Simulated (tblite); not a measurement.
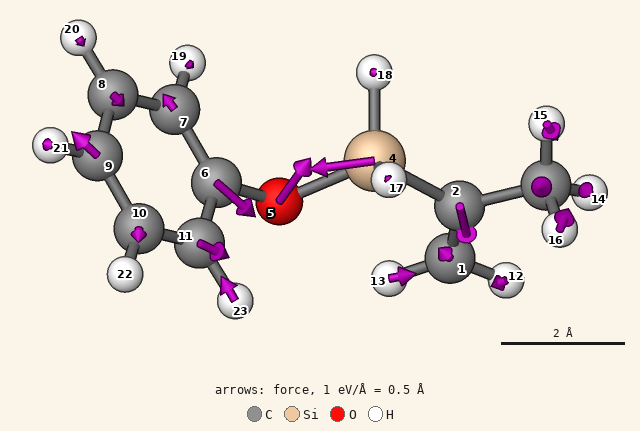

Starting geometry of C₉H₁₂OSi with the computed forces as purple arrows. A ball-and-stick model, seen at a tilt.

These are results of tblite 0.8.0, GFN2-xTB geometry optimisation, gas phase, not measurements. 

### What follows when this structure is relaxed?

It isn't relaxed: the largest force vector, on a C atom, is 2.38 eV/Å. The final displacements have little in common with the starting forces (cosine between the two patterns 0.10). The energy falls by 68.2 kJ/mol in 237 geometry steps. The atom that moves furthest after the best rigid fit is an H atom (1.99 Å). By element the largest moves are H 1.99 Å, C 1.16 Å, O 0.87 Å, Si 0.40 Å. Some distances before and after: O–Si 1.747 → 1.625 Å, C–O 1.413 → 1.348 Å, C–Si 1.832 → 1.879 Å, C–H 1.135 → 1.089 Å. Bond angles that change, for instance: Si–O–C 113.8° → 132.8°, C–Si–O 113.3° → 103.7°, C–C–H 103.0° → 110.0°. Among other motions, torsion angles change about C–O by about 85°, C–C by about 30°. Cost: 2.7 s on 1 thread of Arm Neoverse V1, with other jobs on the host.
